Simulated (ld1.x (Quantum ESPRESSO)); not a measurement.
**Run report: Cu, pseudopotential generation**

Copper (Cu, Z = 29), core [Ar], reference valence 3d8 4s0 4p0 (an ion of charge +3), valence charge 11. Level asked for: TM potential, LDA (PZ), scalar-relativistic, made with ld1.x (Quantum ESPRESSO) 7.5.

## Outcome

- outcome: ended with an error
- hardware: 1 CPU thread, shared host

## Diagnosis

The generator stopped with the message “run_pseudo: Errors in PS-KS equation”. In words: the pseudo-atom solver did not find the valence states with the expected number of nodes, which is the usual sign of a ghost state.

## Input file
```
 &input
   title='Cu', zed=29., rel=1, dft='PZ', iswitch=3,
   config='[Ar] 3d8 4s0 4p0',
   nld=3, rlderiv=2.35, eminld=-6.0, emaxld=5.0, deld=0.02
 /
 &inputp
   pseudotype=2, tm=.true., lloc=0,
   nlcc=.false.,
   file_pseudopw='Cu.UPF', file_wfcaegen='ae.wfc', file_wfcncgen='nc.wfc', file_beta='beta', file_chi='chi'
 /
3
4P  2  1   0.00   0.00  2.15  2.15  0.0
3D  3  2   8.00   0.00  0.80  0.80  0.0
4S  1  0   0.00   0.00  1.65  1.65  0.0
 &test
   configts(1)='3d8 4s0 4p0'
 /
```

Command:
```bash
ld1.x < Cu.in > Cu.out
```

## Output
```
     Program LD1 v.7.5
     --------------------------- All-electron run ----------------------------

     Cu
     scalar relativistic calculation

     atomic number is 29.00
     dft =PZ   lsd =0 sic =0 latt =0  beta=0.20 tr2=1.0E-14
     Exchange-correlation= PZ
                           (   1   1   0   0   0   0   0)
     mesh =1199 r(mesh) = 100.25372 a.u. xmin = -7.00 dx = 0.01250
     1 Ry =  13.60569312 eV, c = 137.03599908

     n l     nl                  e(Ry)          e(Ha)          e(eV)
     1 0     1S 1( 2.00)      -652.6764      -326.3382     -8880.1150
     2 0     2S 1( 2.00)       -81.4179       -40.7089     -1107.7469
     2 1     2P 1( 6.00)       -70.8314       -35.4157      -963.7103
     3 0     3S 1( 2.00)       -11.7713        -5.8856      -160.1564
     3 1     3P 1( 6.00)        -8.6527        -4.3263      -117.7258
     3 2     3D 1( 8.00)        -3.6195        -1.8098       -49.2460
     4 0     4S 1( 0.00)        -2.5449        -1.2724       -34.6246
     4 1     4P 1( 0.00)        -1.9121        -0.9560       -26.0151

     final scf error:  2.7E-15 reached in  21 iterations

     Etot =   -3299.411094 Ry,   -1649.705547 Ha,  -44890.774829 eV

     Ekin =    3347.381964 Ry,    1673.690982 Ha,   45543.451771 eV
     Encl =   -7862.779399 Ry,   -3931.389700 Ha, -106978.563601 eV
     Eh   =    1343.042833 Ry,     671.521416 Ha,   18273.028630 eV
     Exc  =    -127.056491 Ry,     -63.528246 Ha,   -1728.691629 eV

     normalization and overlap integrals

     s(1S/1S) =  1.000000  <r> =   0.0522  <r2> =    0.0037  r(max) =   0.0341
     s(2S/2S) =  1.000000  <r> =   0.2357  <r2> =    0.0655  r(max) =   0.1960
     s(2P/2P) =  1.000000  <r> =   0.2067  <r2> =    0.0524  r(max) =   0.1585
     s(3S/3S) =  1.000000  <r> =   0.7067  <r2> =    0.5765  r(max) =   0.6112
     s(3P/3P) =  1.000000  <r> =   0.7373  <r2> =    0.6404  r(max) =   0.6189
     s(3D/3D) =  1.000000  <r> =   0.8559  <r2> =    0.9325  r(max) =   0.5814
     s(4S/4S) =  1.000000  <r> =   2.0446  <r2> =    4.7225  r(max) =   1.8134
     s(4P/4P) =  1.000000  <r> =   2.3600  <r2> =    6.3228  r(max) =   2.0807

     ------------------------ End of All-electron run ------------------------

     --------------------- Generating NC pseudopotential ---------------------

      Generating local pot.: lloc=0, matching radius rcloc =   1.6500

      Wfc   4P  rcut= 2.133  Using Troullier-Martins method

      Wfc   3D  rcut= 0.805  Using Troullier-Martins method

     ------------------- End of pseudopotential generation -------------------

     --------------------------- All-electron run ----------------------------

     Cu
     scalar relativistic calculation

     atomic number is 29.00
     dft =PZ   lsd =0 sic =0 latt =0  beta=0.20 tr2=1.0E-14
     Exchange-correlation= PZ
                           (   1   1   0   0   0   0   0)
     mesh =1199 r(mesh) = 100.25372 a.u. xmin = -7.00 dx = 0.01250
     1 Ry =  13.60569312 eV, c = 137.03599908

     n l     nl                  e(Ry)          e(Ha)          e(eV)
     1 0     1S 1( 2.00)      -652.6764      -326.3382     -8880.1150
     2 0     2S 1( 2.00)       -81.4179       -40.7089     -1107.7469
     2 1     2P 1( 6.00)       -70.8314       -35.4157      -963.7103
     3 0     3S 1( 2.00)       -11.7713        -5.8856      -160.1564
     3 1     3P 1( 6.00)        -8.6527        -4.3263      -117.7258
     3 2     3D 1( 8.00)        -3.6195        -1.8098       -49.2460
     4 0     4S 1( 0.00)        -2.5449        -1.2724       -34.6246
     4 1     4P 1( 0.00)        -1.9121        -0.9560       -26.0151

     final scf error:  2.7E-15 reached in  21 iterations

     Etot =   -3299.411094 Ry,   -1649.705547 Ha,  -44890.774829 eV

     Ekin =    3347.381964 Ry,    1673.690982 Ha,   45543.451771 eV
     Encl =   -7862.779399 Ry,   -3931.389700 Ha, -106978.563601 eV
     Eh   =    1343.042833 Ry,     671.521416 Ha,   18273.028630 eV
     Exc  =    -127.056491 Ry,     -63.528246 Ha,   -1728.691629 eV

     normalization and overlap integrals

     s(1S/1S) =  1.000000  <r> =   0.0522  <r2> =    0.0037  r(max) =   0.0341
     s(2S/2S) =  1.000000  <r> =   0.2357  <r2> =    0.0655  r(max) =   0.1960
     s(2P/2P) =  1.000000  <r> =   0.2067  <r2> =    0.0524  r(max) =   0.1585
     s(3S/3S) =  1.000000  <r> =   0.7067  <r2> =    0.5765  r(max) =   0.6112
     s(3P/3P) =  1.000000  <r> =   0.7373  <r2> =    0.6404  r(max) =   0.6189
     s(3D/3D) =  1.000000  <r> =   0.8559  <r2> =    0.9325  r(max) =   0.5814
     s(4S/4S) =  1.000000  <r> =   2.0446  <r2> =    4.7225  r(max) =   1.8134
     s(4P/4P) =  1.000000  <r> =   2.3600  <r2> =    6.3228  r(max) =   2.0807

     ------------------------ End of All-electron run ------------------------

     Computing logarithmic derivative in   2.34310

 %%%%%%%%%%%%%%%%%%%%%%%%%%%%%%%%%%%%%%%%%%%%%%%%%%%%%%%%%%%%%%%%%%%%%%%%%%%%%%
     Error in routine run_pseudo (1):
     Errors in PS-KS equation
 %%%%%%%%%%%%%%%%%%%%%%%%%%%%%%%%%%%%%%%%%%%%%%%%%%%%%%%%%%%%%%%%%%%%%%%%%%%%%%

     stopping ...
```

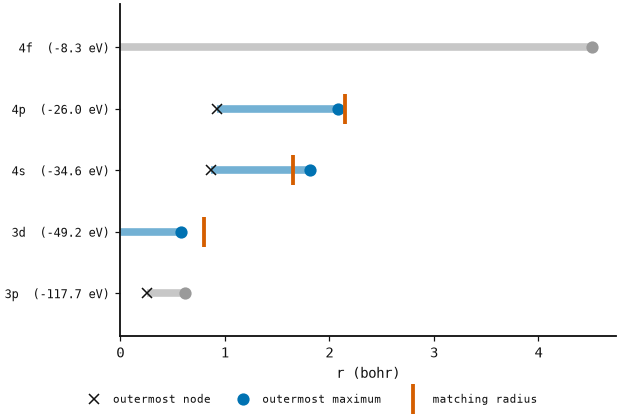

Outer shells of the all-electron reference atom: each bar runs from the outermost node (or the nucleus) to the outermost maximum of u(r); the tick is the radius chosen for the pseudo-wave. Shells without a tick have no pseudo-wave of their own. Levels, nodes and maxima are from ld1.x, scalar-relativistic.

- Radii against the shells: 3d: 0.80 bohr, outside the maximum; 4s: 1.65 bohr, between node and maximum; 4p: 2.15 bohr, outside the maximum.

The calculation behind this lasted 0.3 s of wall time on one thread (processor not recorded).
